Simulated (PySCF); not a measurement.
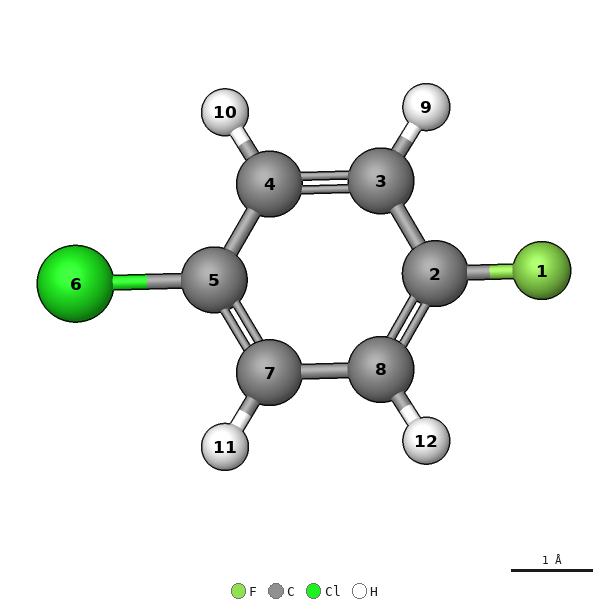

Orthographic view with a scale bar. The geometry was computed by an optimisation with PBE0-D3(BJ)/def2-SVP. No frequency run is at hand to confirm it as a minimum.

Write Cartesian coordinates in Å in the frame of the picture: x to the right, y up, z towards the viewer, origin at the mean of the atomic positions.

```xyz
12
C6H4ClF
F    2.72   0.08   0.29
C    1.40   0.04   0.15
C    0.73   1.19  -0.24
C   -0.66   1.15  -0.39
C   -1.34  -0.04  -0.14
Cl  -3.07  -0.09  -0.32
C   -0.66  -1.19   0.25
C    0.73  -1.15   0.39
H    1.29   2.11  -0.42
H   -1.21   2.04  -0.69
H   -1.21  -2.11   0.43
H    1.29  -2.03   0.69
```

The PBE0-D3(BJ)/def2-SVP geometry optimisation behind this (12 atoms in its input) took 3.6 min of wall time on one thread (processor not recorded).
